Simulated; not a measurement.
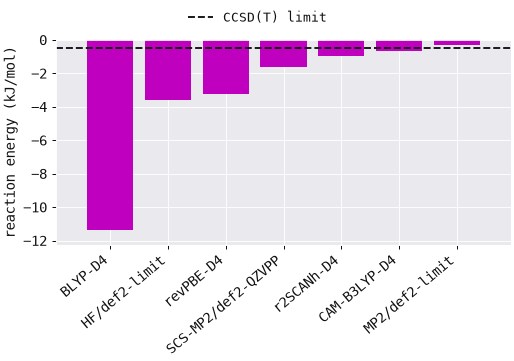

Electronic reaction energy of SiNH₅TeO₂ (N[Si](O)(O)[TeH]) + AsNH₄ (N[AsH2]) → AsNH₄Te (N[AsH][TeH]) + SiNH₅O₂ (N[SiH](O)O) (SMILES in brackets) at several levels (functionals in def2-TZVPP unless a basis is named), isolated molecules at PBE0-D4 triple-zeta geometries, minima by their frequencies, no zero-point or thermal terms. The line is frozen-core CCSD(T) at the basis limit (MP2 extrapolated from triple and quadruple zeta, plus CCSD(T) less MP2 in a smaller set). The distance of SCS-MP2/def2-QZVPP to the limit includes basis error. Core potentials past Kr.

### Which level comes closest to the line (CCSD(T) limit), and which misses most?

Closest CAM-B3LYP-D4 (−0.6 kJ/mol) and MP2/def2-limit (−0.3 kJ/mol), against −0.5 kJ/mol; farthest BLYP-D4 (−11.4 kJ/mol).

### What do zero-point energy and temperature add?

Zero-point change 2.6 kJ/mol; at 298.15 K and 1 bar the CCSD(T) limit plus thermal terms gives an enthalpy of reaction of 0.9 and a free energy of 0.7 kJ/mol (harmonic PBE0-D4 modes, ideal gas).

Note: no scalar relativity up to krypton; outer-core shells are correlated without core-valence functions, which makes the correlated values less sure; spin-orbit coupling is left out, and with Te it can shift these values.
